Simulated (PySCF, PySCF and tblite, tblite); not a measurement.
# C8H8S: telling isomers apart by computed NMR, part 4 of 4

PySCF and tblite. Atoms count from 0.

### 17 The ensemble, isomer E: properties at PBE0/pcSseg-1

Job settings and geometry (Å):

```
{"job": {"study": "conf", "smiles": "CC(=S)c1ccccc1", "search": {"seed": 2458, "n_embed": 150, "ff_keep": 22, "window": 2.5, "nmax": 4, "temps": [250, 298.15, 350], "t_ref": 298.15, "order": 0.001}, "level": {"nmr": {"xc": "PBE0", "basis": "pcSseg-1"}}, "kind": "conf"}, "charge": 0, "multiplicity": 1}
C     -2.555838     0.721121     0.376778
C     -1.636317     0.131302    -0.641644
S     -2.241585    -0.280985    -2.107509
C     -0.233858    -0.061944    -0.310344
C      0.640175    -0.626058    -1.247732
C      1.972949    -0.818250    -0.951390
C      2.469702    -0.451357     0.289859
C      1.619671     0.109311     1.230118
C      0.284024     0.303609     0.938657
H     -2.224146     1.721054     0.657696
H     -3.562402     0.786708    -0.028511
H     -2.577725     0.104734     1.275778
H      0.250133    -0.910796    -2.213160
H      2.628934    -1.255211    -1.689376
H      3.513044    -0.601160     0.524445
H      2.001925     0.397100     2.198623
H     -0.355687     0.742855     1.687802
```

The program printed:

```text
conformer  sym    E(xTB)   E(DFT)   G(298.15 K)  weight  dipole/D
    1     Cs      0.000    0.000    0.000   1.0000    3.215

mean shielding (ppm) by class
class atoms           250 K   298.15 K      350 K
  0 C  0             147.42     147.42     147.42
  1 C  1            -67.025    -67.025    -67.025
  2 S  2           -478.148   -478.148   -478.148
  3 C  3             44.857     44.857     44.857
  4 C  4,8           52.764     52.764     52.764
  5 C  5,7           53.345     53.345     53.345
  6 C  6             46.866     46.866     46.866
  7 H  9,10,11       28.292     28.292     28.292
  8 H  12,16         22.981     22.981     22.981
  9 H  13,15         24.012     24.012     24.012
 10 H  14            23.871     23.871     23.871
```

Wall time 31 s (1 thread of Intel Xeon 6975P-C, shared host). This counts the runs that the step sums up.

The search (ETKDG, MMFF94s, GFN2-xTB) embedded 150 structures, kept 1 distinct ones after the force field and 1 after xTB; 1 was carried on (window 2.5 kcal/mol at the search's own energies). Energies: PBE0/pcSseg-1 with D3(BJ).

The conformers at 298 K:

```
no.  group  mirror pair  ΔE xTB  ΔE DFT    ΔG  weight (%)  μ (D)  S2–C1–C3–C4 (°)     A, B, C (GHz)
  1     Cs           no    0.00    0.00  0.00       100.0   3.21               -1  3.03, 0.97, 0.74
```

Energies in kcal/mol. ΔG holds xTB vibrations and rotation, symmetry numbers and mirror pairs.

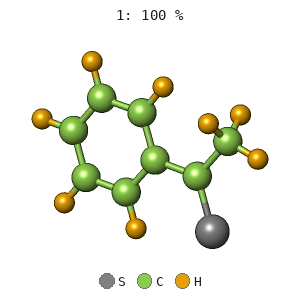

The one conformer.

Shifts against references run at the same level (³³S CS2 504, ¹H TMS 31.72, ¹³C TMS 186.9 ppm of shielding), by class of atoms, at 298 K:

```
       atoms                  environment  average
          C1          thiocarbonyl carbon    254.0
          C3  substituted aromatic carbon    142.1
          C6                  aromatic CH    140.1
      C4, C8                  aromatic CH    134.2
      C5, C7                  aromatic CH    133.6
          C0                methyl carbon     39.5
    H12, H16   hydrogen on an aromatic CH     8.74
         H14   hydrogen on an aromatic CH     7.85
    H13, H15   hydrogen on an aromatic CH     7.70
H9, H10, H11  hydrogen on a methyl carbon     3.42
          S2                thione sulfur      982
```

Effective distances for nuclear Overhauser effects, ⟨r⁻⁶⟩^(−1/6) over all pairs of two classes (Å): H13···H14 2.47; H12···H13 2.74; H9···H12 2.79.

### 18 Shieldings, isomer B, conformer 1: X3LYP/pcSseg-1 in cyclohexane

Job settings and geometry (Å):

```
{"job": {"xc": "X3LYP", "basis": "pcSseg-1", "solvent": "cyclohexane", "grid": 3, "scf": {"guess": "atom"}, "kind": "nmr", "pop": false}, "charge": 0, "multiplicity": 1}
C      2.122562     0.939170    -0.230934
C      2.448500    -0.303466     0.295814
C      1.455484    -1.227244     0.597264
C      0.129478    -0.888576     0.362436
C     -0.203723     0.357980    -0.168302
C      0.791894     1.273377    -0.465762
C     -1.679546     0.578944    -0.375152
C     -2.437851    -0.659101     0.124365
S     -1.240098    -1.919185     0.680414
H      2.905147     1.652969    -0.461003
H      3.487081    -0.558851     0.474809
H      1.710876    -2.196145     1.009590
H      0.537108     2.243472    -0.878669
H     -2.008069     1.472041     0.166318
H     -1.885534     0.748377    -1.437457
H     -3.089319    -0.409158     0.964124
H     -3.050987    -1.092573    -0.667765
```

The program printed:

```text
final grid: 210288 points
cycle   1  E = -707.1130141385  dE =  3.273e+00  |g| = 1.369e+00  |ddm| = 4.644e+00
cycle   2  E = -706.7699258985  dE =  3.431e-01  |g| = 1.760e+00  |ddm| = 3.506e+00
cycle   3  E = -707.6231592303  dE = -8.532e-01  |g| = 1.692e-01  |ddm| = 2.487e+00
cycle   4  E = -707.6260854478  dE = -2.926e-03  |g| = 1.238e-01  |ddm| = 3.429e-01
cycle   5  E = -707.6296754985  dE = -3.590e-03  |g| = 3.823e-02  |ddm| = 1.467e-01
cycle   6  E = -707.6300507020  dE = -3.752e-04  |g| = 8.661e-03  |ddm| = 4.806e-02
cycle   7  E = -707.6300702596  dE = -1.956e-05  |g| = 2.076e-03  |ddm| = 1.212e-02
cycle   8  E = -707.6300711626  dE = -9.029e-07  |g| = 8.504e-04  |ddm| = 2.356e-03
cycle   9  E = -707.6300713358  dE = -1.732e-07  |g| = 3.010e-04  |ddm| = 1.146e-03
cycle  10  E = -707.6300713608  dE = -2.495e-08  |g| = 7.318e-05  |ddm| = 4.083e-04
cycle  11  E = -707.6300713621  dE = -1.356e-09  |g| = 2.606e-05  |ddm| = 1.039e-04
cycle  12  E = -707.6300713623  dE = -1.455e-10  |g| = 1.009e-05  |ddm| = 3.274e-05
converged SCF energy = -707.6300713623

GIAO shielding tensors (ppm)
atom      isotropic    diamagn.    paramagn.     s11        s22        s33       span
  0 C       52.041     253.484    -201.444    -55.628     40.644    171.106    226.734
  1 C       47.765     253.376    -205.611    -62.373     35.838    169.829    232.202
  2 C       54.698     248.866    -194.168    -47.611     43.559    168.147    215.758
  3 C       30.026     260.608    -230.582    -56.401     26.142    120.336    176.736
  4 C       35.676     258.514    -222.838    -57.439     35.436    129.030    186.469
  5 C       50.579     249.595    -199.016    -54.163     40.070    165.831    219.994
  6 C      142.627     245.391    -102.764    102.619    155.522    169.739     67.121
  7 C      147.429     250.431    -103.002    105.962    161.602    174.724     68.762
  8 S      426.961    1055.892    -628.931    239.017    303.537    738.329    499.312
  9 H       24.648      29.816      -5.168     21.539     25.451     26.954      5.415
 10 H       24.464      29.234      -4.771     21.292     25.234     26.866      5.574
 11 H       24.477      30.768      -6.290     20.219     24.166     29.048      8.829
 12 H       24.374      32.057      -7.683     20.539     24.041     28.542      8.003
 13 H       28.073      29.436      -1.363     22.212     28.088     33.921     11.709
 14 H       28.048      29.405      -1.357     22.115     28.114     33.917     11.802
 15 H       28.212      29.035      -0.823     22.457     26.912     35.268     12.811
 16 H       28.258      28.876      -0.619     22.744     26.837     35.192     12.448
```

Wall time 45 s (1 thread of Intel Xeon 6975P-C, shared host); peak memory 1.1 GiB.

Key values: HOMO -5.67 eV, LUMO -0.37 eV; dipole 1.98 D.

### 19 Single-point energy, isomer B, conformer 1: BHandHLYP/def2-SVP in cyclohexane

Changed since step 18:

```diff
@@ -1,2 +1,2 @@
-{"job": {"xc": "X3LYP", "basis": "pcSseg-1", "solvent": "cyclohexane", "grid": 3, "scf": {"guess": "atom"}, "kind": "nmr", "pop": false}, "charge": 0, "multiplicity": 1}
+{"job": {"xc": "BHandHLYP", "basis": "def2-SVP", "solvent": "cyclohexane", "kind": "sp"}, "charge": 0, "multiplicity": 1}
 C      2.122562     0.939170    -0.230934
```

The program printed:

```text
coarse grid: 15272 points
cycle   1  E = -707.2189618717  dE =  1.904e+00  |g| = 3.070e-01  |ddm| = 5.004e+00
cycle   2  E = -707.2450233418  dE = -2.606e-02  |g| = 1.788e-01  |ddm| = 8.664e-01
cycle   3  E = -707.2517363098  dE = -6.713e-03  |g| = 8.271e-02  |ddm| = 2.828e-01
cycle   4  E = -707.2535028968  dE = -1.767e-03  |g| = 2.667e-02  |ddm| = 1.322e-01
cycle   5  E = -707.2536972611  dE = -1.944e-04  |g| = 3.854e-03  |ddm| = 3.857e-02
cycle   6  E = -707.2537015105  dE = -4.249e-06  |g| = 1.135e-03  |ddm| = 7.103e-03
final grid: 144392 points
cycle   7  E = -707.3194240401  dE = -1.969e-05  |g| = 2.651e-03  |ddm| = 2.565e-02
cycle   8  E = -707.3194244754  dE = -4.353e-07  |g| = 2.403e-03  |ddm| = 6.731e-03
cycle   9  E = -707.3194260465  dE = -1.571e-06  |g| = 3.378e-04  |ddm| = 3.409e-03
cycle  10  E = -707.3194260723  dE = -2.584e-08  |g| = 1.648e-04  |ddm| = 5.696e-04
cycle  11  E = -707.3194260800  dE = -7.679e-09  |g| = 2.370e-05  |ddm| = 2.045e-04
cycle  12  E = -707.3194260802  dE = -2.176e-10  |g| = 6.755e-06  |ddm| = 5.630e-05
converged SCF energy = -707.3194260802
```

It took 11 s on 1 thread of Intel Xeon 6975P-C, shared host.

In short: HOMO -6.60 eV, LUMO 0.89 eV; dipole 1.93 D.

### 20 The ensemble, isomer B: properties at X3LYP/pcSseg-1 in cyclohexane

Job settings and geometry (Å):

```
{"job": {"study": "conf", "smiles": "c1ccc2c(c1)CCS2", "search": {"seed": 2458, "n_embed": 150, "ff_keep": 22, "window": 2.5, "nmax": 4, "temps": [250, 298.15, 350], "t_ref": 298.15, "order": 0.001}, "level": {"nmr": {"xc": "X3LYP", "basis": "pcSseg-1", "solvent": "cyclohexane", "grid": 3, "scf": {"guess": "atom"}}, "sp": {"xc": "BHandHLYP", "basis": "def2-SVP", "solvent": "cyclohexane"}, "alter": {"geometry": "GFN1-xTB"}, "change": "X3LYP/pcSseg-1; solvent cyclohexane; energies BHandHLYP/def2-SVP; grid level 3; guess atom; GFN1-xTB geometries"}, "kind": "conf"}, "charge": 0, "multiplicity": 1}
C      2.122562     0.939170    -0.230934
C      2.448500    -0.303466     0.295814
C      1.455484    -1.227244     0.597264
C      0.129478    -0.888576     0.362436
C     -0.203723     0.357980    -0.168302
C      0.791894     1.273377    -0.465762
C     -1.679546     0.578944    -0.375152
C     -2.437851    -0.659101     0.124365
S     -1.240098    -1.919185     0.680414
H      2.905147     1.652969    -0.461003
H      3.487081    -0.558851     0.474809
H      1.710876    -2.196145     1.009590
H      0.537108     2.243472    -0.878669
H     -2.008069     1.472041     0.166318
H     -1.885534     0.748377    -1.437457
H     -3.089319    -0.409158     0.964124
H     -3.050987    -1.092573    -0.667765
```

The program printed:

```text
conformer  sym    E(xTB)   E(DFT)   G(298.15 K)  weight  dipole/D
    1     C1      0.000    0.000    0.000   1.0000    1.933

mean shielding (ppm) by class
class atoms           250 K   298.15 K      350 K
  0 C  0             52.041     52.041     52.041
  1 C  1             47.765     47.765     47.765
  2 C  2             54.698     54.698     54.698
  3 C  3             30.026     30.026     30.026
  4 C  4             35.676     35.676     35.676
  5 C  5             50.579     50.579     50.579
  6 C  6            142.626    142.626    142.626
  7 C  7            147.429    147.429    147.429
  8 S  8            426.961    426.961    426.961
  9 H  9             24.648     24.648     24.648
 10 H  10            24.464     24.464     24.464
 11 H  11            24.477     24.477     24.477
 12 H  12            24.374     24.374     24.374
 13 H  13,14         28.061     28.061     28.061
 14 H  15,16         28.235     28.235     28.235
```

Run time: 56 s. Hardware: 1 thread of Intel Xeon 6975P-C, shared host. This counts the runs that the step sums up.

Against the first level, at 298 K (shieldings, ppm; largest changes first):

```
   atoms  PBE0/pcSseg-1  X3LYP/pcSseg-1 in cyclohexane  change
      S8            438                            427     -11
      C4           43.1                           35.7    -7.4
      C5           57.2                           50.6    -6.7
      C3           36.4                           30.0    -6.4
      C1           54.1                           47.8    -6.3
      C0           58.3                           52.0    -6.3
      C2           60.1                           54.7    -5.4
      C6          147.6                          142.6    -5.0
      C7          148.5                          147.4    -1.1
H13, H14          28.37                          28.06   -0.31
```

Weights: from PBE0/pcSseg-1 energies 1: 100 %; from BHandHLYP/def2-SVP in cyclohexane energies 1: 100 % (with a dispersion term where the level has one and the same thermal terms, so they don't follow from the SCF energies alone). Times: 26 s and 56 s.

### 21 Which isomer fits the signals?

Job settings and geometry (Å):

```
{"job": {"study": "set", "relation": "constitutional isomers", "members": [{"smiles": "[SH:1][C@:2]12[C@H:3]3[C@@H:4]4[CH:5]5[C@H:6]3[C@H:7]1[C@@H:8]5[C@H:9]24"}, {"smiles": "[cH:1]1[cH:2][cH:3][c:4]2[c:5]([cH:6]1)[CH2:7][CH2:8][S:9]2"}, {"smiles": "[CH3:1][C:2](=[S:3])[C@@:4]12[C@@H:5]3[C@H:6]4[C@@H:7]3[C@@H:8]1[C@@H:9]24"}, {"smiles": "[CH2:1]=[CH:2][c:3]1[cH:4][cH:5][cH:6][cH:7][c:8]1[SH:9]"}, {"smiles": "[CH3:1][C:2](=[S:3])[c:4]1[cH:5][cH:6][cH:7][cH:8][cH:9]1"}], "charge": 0, "search": {"seed": 2458, "n_embed": 150, "ff_keep": 22, "window": 2.5, "nmax": 4, "temps": [250, 298.15, 350], "t_ref": 298.15, "order": 0.001}, "level": {"nmr": {"xc": "PBE0", "basis": "pcSseg-1"}}, "dp4": {"C": [2.5, 10], "H": [0.15, 10]}, "second_levels": [{"nmr": {"xc": "X3LYP", "basis": "pcSseg-1", "solvent": "cyclohexane", "grid": 3, "scf": {"guess": "atom"}}, "wide": true, "sp": {"xc": "BHandHLYP", "basis": "def2-SVP", "solvent": "cyclohexane"}, "alter": {"geometry": "GFN1-xTB"}, "change": "X3LYP/pcSseg-1; solvent cyclohexane; energies BHandHLYP/def2-SVP; grid level 3; guess atom; GFN1-xTB geometries"}], "kind": "set"}, "charge": 0, "multiplicity": 1}
S      2.390499     1.320551    -0.952925
C      0.889397     0.520351    -0.374913
C      0.450001    -0.924792    -0.708521
C      0.051914    -1.129827     0.768322
C     -1.370760    -0.619971     0.452720
C     -0.969280    -0.408271    -1.022834
C     -0.529915     1.033789    -0.693146
C     -0.928914     0.821982     0.782383
C      0.490527     0.310988     1.104847
H      3.213255     0.448647    -0.373028
H      1.013594    -1.623619    -1.314469
H      0.290195    -2.005653     1.359740
H     -2.288845    -1.084390     0.790168
H     -1.559005    -0.696664    -1.884074
H     -0.750370     1.911687    -1.286525
H     -1.486133     1.529893     1.383241
H      1.086842     0.607331     1.959103
```

The program printed:

```text
isomer  G rel   conformers  SMILES
A   119.065      1   S[C@]12[C@H]3[C@@H]4C5[C@H]3[C@H]1[C@@H]5[C@@H]42
B     0.000      1   c1ccc2c(c1)CCS2
C   114.407      1   CC(=S)[C@@]12[C@@H]3[C@H]4[C@@H]3[C@@H]1[C@H]42
D    17.660      2   C=Cc1ccccc1S
E    12.443      1   CC(=S)c1ccccc1

signals of isomer B at the second level: probabilities [0.0, 1.0, 0.0, 0.0, 0.0]
```

The 5 candidates (constitutional isomers), with energies and dipoles from their ensembles above, at 298 K; shieldings at PBE0/pcSseg-1:

```
isomer                                             SMILES  conformers      ΔE      ΔG  μ rms (D)
     A  S[C@]12[C@H]3[C@@H]4C5[C@H]3[C@H]1[C@@H]5[C@@H]42           1  119.00  119.06       1.78
     B                                    c1ccc2c(c1)CCS2           1    0.00    0.00       1.72
     C    CC(=S)[C@@]12[C@@H]3[C@H]4[C@@H]3[C@@H]1[C@H]42           1  116.39  114.41       3.82
     D                                       C=Cc1ccccc1S           2   22.51   17.66       1.23
     E                                     CC(=S)c1ccccc1           1   14.24   12.44       3.21
```

Energies in kcal/mol.

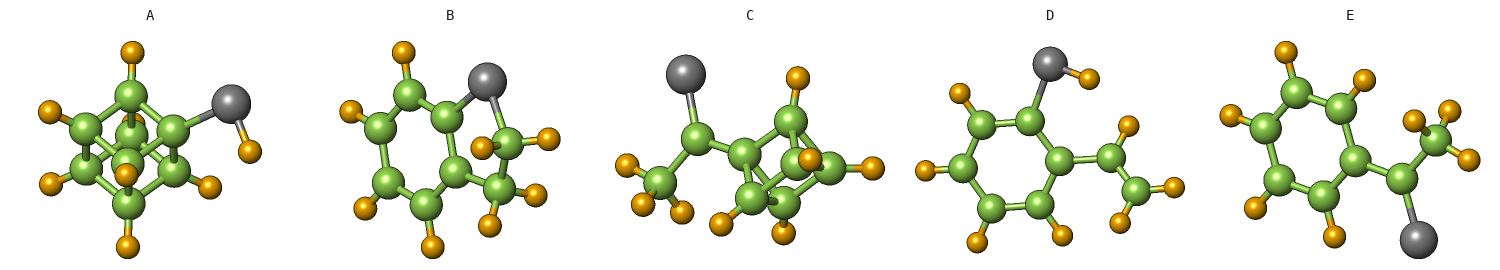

The leading conformer of each candidate.

The signals of isomer B, computed at a second level (X3LYP/pcSseg-1 in cyclohexane on GFN1-xTB geometries), stand in for a spectrum. The test takes 8 C values. Each candidate's shieldings are matched to them as sorted lists by a straight-line fit, or by a shift alone where signals are few or close (slope 1; a small slope inflates the errors), and the errors are weighed by Student-t tails (C: width 2.5 ppm).

```
candidate  C slope  C mean error  C largest   P(C)  P(all)
        A     0.10          29.9       80.3    0.0     0.0
        B     0.97           0.8        2.0  100.0   100.0
        C     0.78          60.6      202.7    0.0     0.0
        D     0.12          27.1       34.2    0.0     0.0
        E     0.81          41.9      101.7    0.0     0.0
```

Errors in ppm, probabilities in per cent.

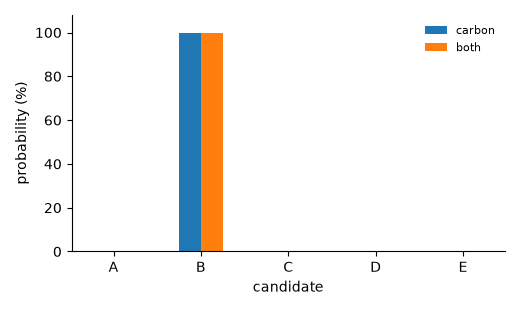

Probabilities for the signals of isomer B.

### 22 Results

The summary covers parts 1 to 4.

| quantity | value |
| --- | --- |
| conformers, isomer A | 1; the first in weight is no. 1 (Cs), 100 % at 298 K |
| root-mean-square dipole, isomer A | 1.78 D |
| averaged ¹³C shifts, isomer A (PBE0/pcSseg-1) | 59.4, 51.7, 46.1, 41.7 ppm |
| averaged ¹H shifts, isomer A (PBE0/pcSseg-1) | 3.95, 3.81, 3.63, 1.89 ppm |
| conformers, isomer B | 1; the first in weight is no. 1 (C1), 100 % at 298 K |
| root-mean-square dipole, isomer B | 1.72 D |
| averaged ¹³C shifts, isomer B (PBE0/pcSseg-1) | 150.5, 143.8, 132.8, 129.7, 128.6, 126.9, 39.3, 38.4 ppm |
| averaged ¹H shifts, isomer B (PBE0/pcSseg-1) | 7.43, 7.42, 7.37, 7.19, 3.37, 3.34 ppm |
| conformers, isomer C | 1; the first in weight is no. 1 (Cs), 100 % at 298 K |
| root-mean-square dipole, isomer C | 3.82 D |
| averaged ¹³C shifts, isomer C (PBE0/pcSseg-1) | 258.3, 62.4, 55.3, 37.6, 33.2, 26.4 ppm |
| averaged ¹H shifts, isomer C (PBE0/pcSseg-1) | 3.35, 3.28, 2.37, 2.29 ppm |
| conformers, isomer D | 2; the first in weight is no. 2 (C1), 57 % at 298 K |
| root-mean-square dipole, isomer D | 1.23 D |
| averaged ¹³C shifts, isomer D (PBE0/pcSseg-1) | 143.3, 141.1, 139.6, 133.9, 133.3, 132.5, 130.1, 123.2 ppm |
| averaged ¹H shifts, isomer D (PBE0/pcSseg-1) | 7.71, 7.43, 7.40, 7.32, 7.09, 5.99, 5.66, 3.68 ppm |
| conformers, isomer E | 1; the first in weight is no. 1 (Cs), 100 % at 298 K |
| root-mean-square dipole, isomer E | 3.21 D |
| averaged ¹³C shifts, isomer E (PBE0/pcSseg-1) | 254.0, 142.1, 140.1, 134.2, 133.6, 39.5 ppm |
| averaged ¹H shifts, isomer E (PBE0/pcSseg-1) | 8.74, 7.85, 7.70, 3.42 ppm |
| lowest in free energy | isomer B |
| signals of B (X3LYP/pcSseg-1 in cyclohexane on GFN1-xTB geometries) | best fit B, 100 % |

What this shows: The search found one conformer for isomer A in the window, so the averages are its own values. Protons on O, N, S or Se exchange and bind to solvent, so their values hold for the lone molecule only. The search found one conformer for isomer B in the window, so the averages are its own values. The search found one conformer for isomer C in the window, so the averages are its own values. At 298 K conformer 2 holds 57 % of the ensemble for isomer D (57 % at 250 K, 56 % at 350 K). Among conformers of isomer D over 5 %, C0 differs by 4.0 ppm, while the average moves by 0.0 ppm from 250 to 350 K. The search found one conformer for isomer E in the window, so the averages are its own values. Between PBE0/pcSseg-1 and X3LYP/pcSseg-1 in cyclohexane, S8 of isomer B changes most, by 11 ppm of raw shielding (the geometries differ too). The test names the right isomer, B, with 100 %. The stand-in spectrum is computed, so it shares conformers and some errors with the candidates; a measured one would test harder.
